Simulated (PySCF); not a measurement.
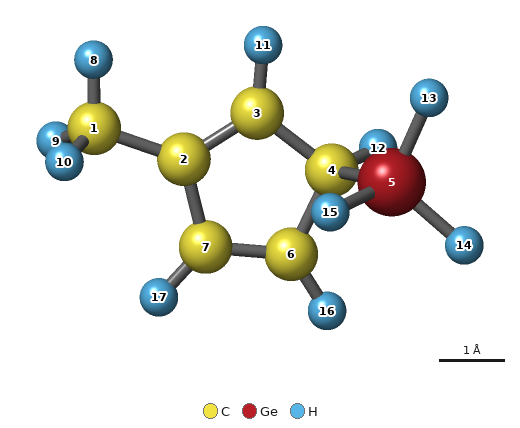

Fig. 1: The structure as given in the input (ball-and-stick view, seen at a tilt; atoms are numbered from 1 in the order of the input). Sticks mark near contacts.

## C6H10Ge: geometry relaxation

- system: C6H10Ge, SMILES CC1=C[C@@H]([GeH3])C=C1
- method: B3LYP-D3(BJ)/def2-SVP geometry optimisation from the GFN2-xTB point and Hessian, gas phase (PySCF 2.14.0)

What the program printed
```
step      E/eV     max force
  0    -62892.74930   0.9038
  1    -62892.87631   0.1364
  2    -62892.87875   0.0175
  3    -62892.87882   0.0057
```

Trajectory as extended XYZ (Å, eV, eV/Å), 4 frames, from step=0 to step=3
```
17
Properties=species:S:1:pos:R:3:forces:R:3 step=0 energy=-62892.74930
C    -2.4303   -0.4572    2.9283    0.2130   0.1460  -0.3060
C    -1.3468    0.0490    2.0378   -0.5070  -0.2720   0.4280
C    -1.3813    0.2051    0.6980   -0.0370  -0.0130  -0.5150
C    -0.0980    0.7765    0.2325   -0.1190   0.1750   0.1050
Ge   -0.4644    2.6617   -0.3080    0.1520  -0.4600  -0.0230
C     0.7136    0.8372    1.4676    0.4450   0.1300  -0.3290
C    -0.0420    0.4449    2.5089    0.0630  -0.0520   0.3330
H    -3.3144   -0.7142    2.3498   -0.3950  -0.1280  -0.1390
H    -2.0936   -1.3421    3.4682    0.0600  -0.3610   0.2770
H    -2.7007    0.2991    3.6650   -0.1760   0.2430   0.3520
H    -2.1982   -0.0323    0.0386   -0.4780  -0.0970  -0.2700
H     0.3674    0.2636   -0.6086    0.1900  -0.0810  -0.4100
H    -1.3771    2.7050   -1.4973   -0.5190  -0.0850  -0.6800
H     0.8025    3.3701   -0.6876    0.7750   0.3110  -0.1990
H    -1.1078    3.4004    0.8167   -0.3770   0.3190   0.7570
H     1.7406    1.1583    1.4880    0.5080   0.1990   0.0740
H     0.2575    0.4069    3.5421    0.2030   0.0260   0.5440
17
Properties=species:S:1:pos:R:3:forces:R:3 step=1 energy=-62892.87631
C    -2.4404   -0.4838    2.9374   -0.0370  -0.0130   0.0330
C    -1.3513    0.0267    2.0504   -0.0490  -0.0220  -0.0090
C    -1.3935    0.2110    0.7016   -0.0930  -0.0040  -0.0770
C    -0.1060    0.7993    0.2407    0.0430   0.0250  -0.1270
Ge   -0.4526    2.6882   -0.3398    0.0040   0.0540  -0.0340
C     0.7265    0.8426    1.4746    0.0940   0.0550  -0.0150
C    -0.0271    0.4227    2.5223    0.0520   0.0040   0.0960
H    -3.3293   -0.7712    2.3586   -0.0300  -0.0100  -0.0070
H    -2.1049   -1.3633    3.5120   -0.0060  -0.0170   0.0150
H    -2.7453    0.2797    3.6730   -0.0120   0.0060   0.0220
H    -2.2412    0.0014    0.0487   -0.0210  -0.0070  -0.0110
H     0.3621    0.3070   -0.6289   -0.0050   0.0180   0.0000
H    -1.3969    2.6839   -1.5711    0.0640  -0.0060   0.0870
H     0.8849    3.3656   -0.7440   -0.0980  -0.0560   0.0340
H    -1.1053    3.4510    0.8324    0.0340  -0.0410  -0.0600
H     1.7584    1.1906    1.5068    0.0390   0.0120   0.0050
H     0.2890    0.3806    3.5652    0.0210   0.0020   0.0470
17
Properties=species:S:1:pos:R:3:forces:R:3 step=2 energy=-62892.87875
C    -2.4436   -0.4741    2.9361   -0.0020  -0.0090   0.0070
C    -1.3487    0.0287    2.0468   -0.0040   0.0020  -0.0030
C    -1.3889    0.2044    0.6951    0.0070  -0.0060   0.0030
C    -0.0983    0.7927    0.2328    0.0060  -0.0130  -0.0100
Ge   -0.4584    2.6804   -0.3327   -0.0120   0.0100   0.0030
C     0.7342    0.8438    1.4697    0.0010  -0.0060   0.0020
C    -0.0221    0.4289    2.5201    0.0090   0.0010   0.0140
H    -3.3435   -0.7349    2.3602   -0.0030  -0.0010  -0.0040
H    -2.1239   -1.3704    3.4949    0.0020   0.0000   0.0000
H    -2.7280    0.2825    3.6873   -0.0010   0.0050   0.0020
H    -2.2366   -0.0103    0.0426    0.0020   0.0050  -0.0010
H     0.3709    0.3065   -0.6390   -0.0050   0.0080   0.0040
H    -1.3933    2.6757   -1.5632    0.0040   0.0010   0.0040
H     0.8697    3.3690   -0.7199    0.0030   0.0020  -0.0040
H    -1.1227    3.4211    0.8414    0.0050  -0.0020  -0.0090
H     1.7670    1.1931    1.5026   -0.0080   0.0000  -0.0030
H     0.2934    0.3950    3.5651   -0.0040   0.0010  -0.0060
17
Properties=species:S:1:pos:R:3:forces:R:3 step=3 energy=-62892.87882
C    -2.4442   -0.4785    2.9364   -0.0030   0.0030   0.0030
C    -1.3499    0.0274    2.0476    0.0040   0.0000  -0.0010
C    -1.3904    0.2060    0.6962   -0.0010   0.0020   0.0000
C    -0.1000    0.7949    0.2342   -0.0010  -0.0010   0.0050
Ge   -0.4559    2.6832   -0.3338    0.0040  -0.0030   0.0010
C     0.7328    0.8437    1.4712   -0.0020   0.0000  -0.0010
C    -0.0229    0.4271    2.5214   -0.0020   0.0010  -0.0050
H    -3.3380   -0.7551    2.3579    0.0030   0.0010   0.0020
H    -2.1172   -1.3651    3.5064   -0.0010   0.0020  -0.0030
H    -2.7415    0.2833    3.6779    0.0020  -0.0040  -0.0030
H    -2.2386   -0.0054    0.0433    0.0040  -0.0010   0.0030
H     0.3684    0.3095   -0.6384    0.0000   0.0000   0.0010
H    -1.3983    2.6788   -1.5578   -0.0040   0.0000  -0.0040
H     0.8731    3.3635   -0.7336    0.0000   0.0000   0.0010
H    -1.1079    3.4327    0.8407   -0.0020   0.0020   0.0030
H     1.7651    1.1942    1.5039   -0.0020  -0.0020   0.0000
H     0.2925    0.3919    3.5663    0.0000   0.0000  -0.0010
```

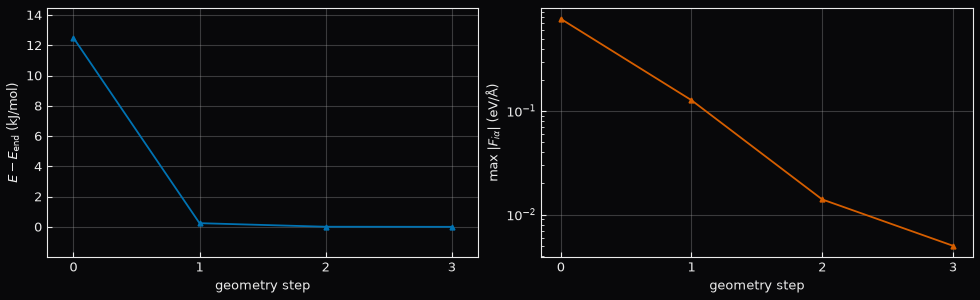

Fig. 2: Progress of the relaxation, step by step (steps are counted from 0).

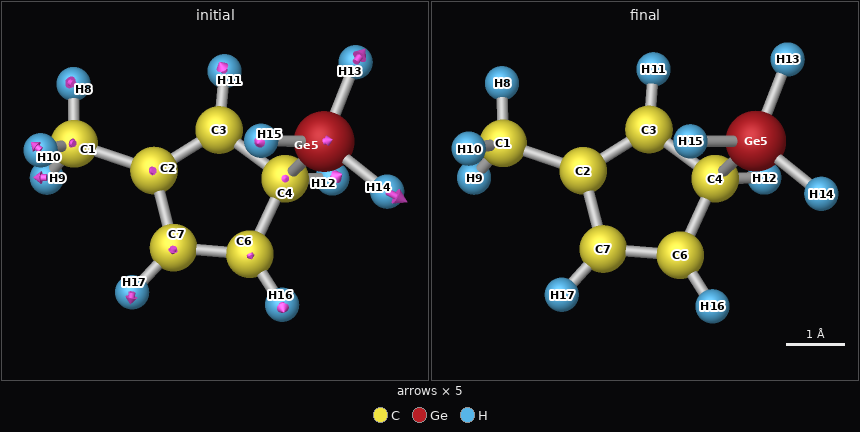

Fig. 3: Before (left) and after (right) the relaxation, at one scale (ball-and-stick view, seen at a tilt). The pink arrows give the displacements, magnified 5 times. The atom that moves furthest after the best rigid fit is H14 (0.085 Å). Largest moves by element: H 0.085 Å, Ge 0.035 Å, C 0.029 Å. Among the contacts that change: Ge5–H15 1.492 → 1.538 Å, Ge5–H14 1.500 → 1.546 Å, Ge5–H13 1.500 → 1.545 Å, C2–C7 1.443 → 1.465 Å. Among the angles that change: Ge5–C4–H12 108.3° → 105.4°. Over 3 geometry steps the energy falls by 12.5 kJ/mol. Largest force component: 0.78 eV/Å at the start, 0.005 eV/Å at the end. (Atoms are counted from 1 in the order of the input.)

The run was set up as follows.

Input file
```
{"job": {"xc": "B3LYP", "basis": "def2-SVP", "kind": "refine"}, "charge": 0, "multiplicity": 1}
C     -2.430257    -0.457225     2.928326
C     -1.346838     0.049031     2.037795
C     -1.381288     0.205128     0.697977
C     -0.097956     0.776499     0.232465
Ge    -0.464405     2.661723    -0.308040
C      0.713607     0.837218     1.467590
C     -0.041980     0.444882     2.508946
H     -3.314370    -0.714175     2.349810
H     -2.093601    -1.342145     3.468152
H     -2.700737     0.299106     3.665040
H     -2.198239    -0.032278     0.038603
H      0.367430     0.263617    -0.608644
H     -1.377068     2.704992    -1.497332
H      0.802483     3.370066    -0.687630
H     -1.107811     3.400411     0.816738
H      1.740637     1.158293     1.487999
H      0.257529     0.406945     3.542106
```

The first line tells a small driver script what to run in PySCF; the rest is the geometry in Å.

Run as:
```bash
OMP_NUM_THREADS=1 python <driver script> task.json out
```

Results in brief

```json
{"quantity": "outcome", "value": "converged"}
{"quantity": "total energy", "value": "−2311.270685 hartree"}
{"quantity": "hardware", "value": "1 CPU thread, shared host"}
{"quantity": "wall time", "value": "79 s"}
{"quantity": "peak memory", "value": "0.68 GiB"}
```

Hardware used: one thread of Arm Neoverse V1. The machine was shared with other jobs.
